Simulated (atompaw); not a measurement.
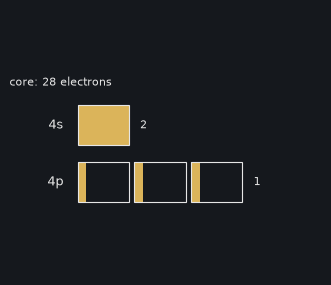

**Figure 1.** The valence shells of the reference configuration: a box for each of the 2l + 1 orbitals, shaded by the share of the shell that is filled, with the electron count at the right.

Pseudopotential generation for Ga

- system: gallium (Ga, Z = 31), core [Ar] 3d10, reference valence 4s2 4p1, valence charge 3.
- method: PAW (atompaw) potential, PBE, scalar-relativistic, made with atompaw 4.2.0.5

**The input**
```
Ga 31
GGA-PBE scalarrelativistic loggrid 1500 logderivrange -3 5 201
4 4 3 0 0 0
4 1 1
0 0 0
c
c
c
v
c
c
v
c
1
2.45 1.85 2.10 1.75
y
2.05
n
y
0.65
n
custom rrkj vanderbiltortho sinc
2 0 troulliermartins
2.45
2.20
2.45
2.45
```

The lines that ask for output files, and the closing END, are left off the end of the input.

Hardware: 1 CPU thread, shared host.

Command:
```bash
atompaw < Ga.input > Ga.log
```

**The program's output**
```
 Completed calculations for Ga (AE)

 Exchange-correlation type: GGA, Perdew-Burke-Ernzerhof

 Radial integration grid is logarithmic
 r0 =   2.7104631E-04 h =   8.4024356E-03   n =      1500 rmax =   8.0000000E+01

 Scalar relativistic calculation

 AEatom converged in  44 iterations
   nz     =  31.00
   delta  =       1.467274956419E-15

 All Electron Orbital energies:
  n  l      occupancy      energy
  1  0      2.0000000E+00 -7.5188853E+02
  2  0      2.0000000E+00 -9.2779179E+01
  3  0      2.0000000E+00 -1.0887057E+01
  4  0      2.0000000E+00 -6.5771896E-01
  2  1      6.0000000E+00 -8.0762989E+01
  3  1      6.0000000E+00 -7.2660233E+00
  4  1      1.0000000E+00 -1.8956760E-01
  3  2      1.0000000E+01 -1.4078300E+00

 Total energy
   Total                    :    -3887.87566036111320

 ---
 Completed calculations for Ga (SC)

 Exchange-correlation type: GGA, Perdew-Burke-Ernzerhof

 Radial integration grid is logarithmic
 r0 =   2.7104631E-04 h =   8.4024356E-03   n =      1500 rmax =   8.0000000E+01

 Scalar relativistic calculation

 SCatom converged in   4 iterations
   nz     =  31.00
   delta  =       5.222607281050E-17

 Valence Electron Orbital energies:
  n  l      occupancy      energy
   4  0      2.0000000E+00 -6.5771896E-01
   4  1      1.0000000E+00 -1.8956760E-01

 Total energy
   Total                    :    -3887.87566036633825
   Valence                  :     -153.26059149993668

 PAW parameters:
       lmax =            1
         rc =    2.4677625121487390
        irc =         1086
   rc_shape =    1.8544585115961281
    rc_vloc =    2.1035924779052819
    rc_core =    1.7632709440535985
   Vloc: Norm-conserving Troullier-Martins with l= 2;e=   0.0000E+00
   Projector type: RRKJ pseudization + Vanderbilt ortho.
   Sinc^2 compensation charge shape zeroed at   1.8545E+00

 Number of basis functions     4
 No.   n  nodes  l      Energy         Cp coeff         Occ
  1    4    3    0   -0.6577190E+00 -0.5611409E+01  0.2000000E+01
  2  999    4    0    0.2050000E+01 -0.5250178E+00  0.0000000E+00
  3    4    2    1   -0.1895676E+00  0.3559351E+02  0.1000000E+01
  4  999    3    1    0.6500000E+00  0.6809250E+01  0.0000000E+00

 Eigenvalues of overlap operator (in the basis of projectors):
    1        1.70988675E-01
    2        3.04222638E-01
    3        4.70967200E+01
    4        1.97821203E+02

 Orbital leakage outside PAW augmentation regions
   orb  is_core?  %out_of_sphere
   1 0    T          -0.00
   2 0    T           0.00
   3 0    T           0.00
   4 0    F          38.23
   2 1    T           0.00
   3 1    T           0.01
   4 1    F          70.05
   3 2    T           0.75

 Summary of PAW energies
   Total valence energy     :   -153.26058160356280
   Smooth energy            :      3.64861102826764
   One center               :   -156.90919263183042
   Smooth kinetic           :      1.70414633988665
   Vloc energy              :     -0.01226809255977
   Smooth exch-corr         :     -4.95253162910629
   One-center xc            :   -145.98310985754892
```

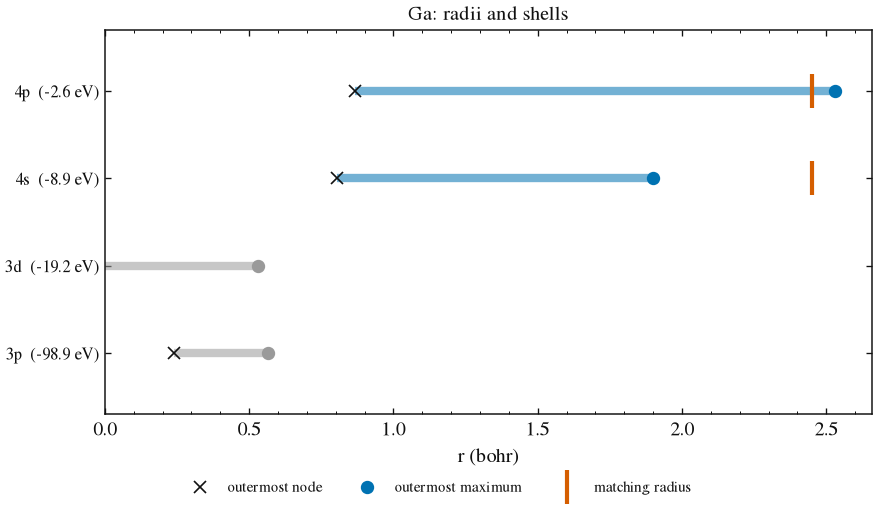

**Figure 2.** Outer shells of the all-electron reference atom: each bar runs from the outermost node (or the nucleus) to the outermost maximum of u(r); the tick is the radius chosen for the pseudo-wave. Shells without a tick have no pseudo-wave of their own. Levels, nodes and maxima are from ld1.x, scalar-relativistic.

- Radii against the shells: 4s: 2.45 bohr, outside the maximum; 4p: 2.45 bohr, between node and maximum.

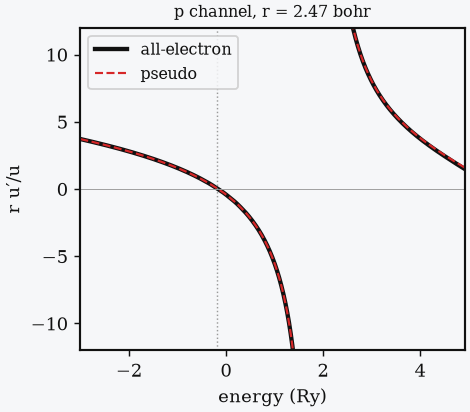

**Figure 3.** Logarithmic derivatives r u′/u at the test radius against energy, all-electron atom (solid) and pseudo-atom (dashed). Here u = r R(r). The dotted line marks the reference energy of the channel. Not drawn: s: not judged, the stored energies step over a narrow level.

- Poles, where the radial function vanishes at the test radius: p: all-electron at 1.9 Ry, pseudo at 1.9 Ry.
- Zeros of the logarithmic derivative: p: all-electron -0.2 Ry, pseudo -0.2 Ry. The potential isn't sound: its ghost test gives ghost state below the valence levels: s at -30.7 eV.

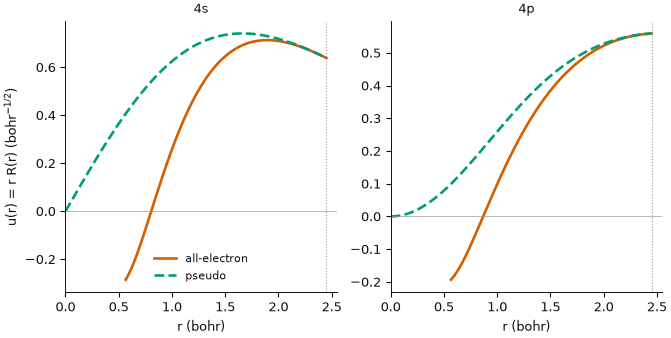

**Figure 4.** All-electron valence functions (solid) with their pseudo partners (dashed). Dotted lines mark the matching radii. The innermost oscillations of some all-electron curves aren't drawn. Pseudo-waves: 4s has no node; 4p has no node.

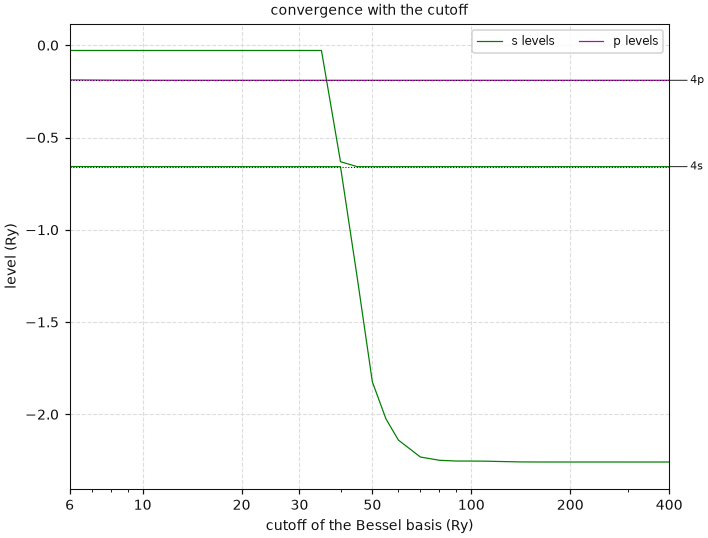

**Figure 5.** The pseudo-atom Hamiltonian at the reference potential is diagonalised in spherical Bessel functions (20 bohr box) up to the cutoff. Curves: the lowest levels of each channel that holds a bound state. Dotted lines: the all-electron valence levels.

- Ghost states: ghost state below the valence levels: s at -30.7 eV. A ghost is a state of the pseudo-atom that lies below a valence level of its channel, or is bound in a channel without one, and matches no all-electron valence level; bound levels above the valence ones can be real empty states. In Ry: s -2.26.
- All-electron valence levels: 4s: -0.66 Ry; 4p: -0.19 Ry.
- Onset of the ghost: the lowest s curve lies clearly below the lowest valence level of its channel from about 45 Ry on and ends at -2.26 Ry. A test at a low cutoff would miss it.

**Results in brief**

- outcome: generated, with a ghost state
- cutoffs needed: 6 Ry or less and 8 Ry (the cutoffs, on a coarse ladder, from which the occupation-weighted sum of valence levels, in a spherical-Bessel basis at the reference potential, stays within 10 and 1 mRy of its value at 400 Ry); ghost states and empty shells don't enter this sum
- ghost test: ghost state below the valence levels: s at -30.7 eV (spherical-Bessel basis up to 400 Ry, 20 bohr box)
- lowest eigenvalue of the overlap operator S in a Bessel basis (separate test): 0.03 (p channel)
- overlap eigenvalues printed by atompaw (projector basis): 0.171, 0.304, 47.1, 198
- share of each valence orbital outside the PAW sphere: 4s 38 %, 4p 70 %
- range over which the phases arctan(r u′/u) at the test radius agree within 0.05 rad (a looser test near the poles than one of phase shifts): p: over the whole range computed; s: not judged, the stored energies step over a narrow level
- valence energy, all-electron and PAW: −153.2606 and −153.2606 Ry
- wall time: 5.8 s

**Notes**

The potential has a bound ghost state, so it can't be used as it stands. The overlap operator is close to singular, which makes the set fragile in plane-wave runs.
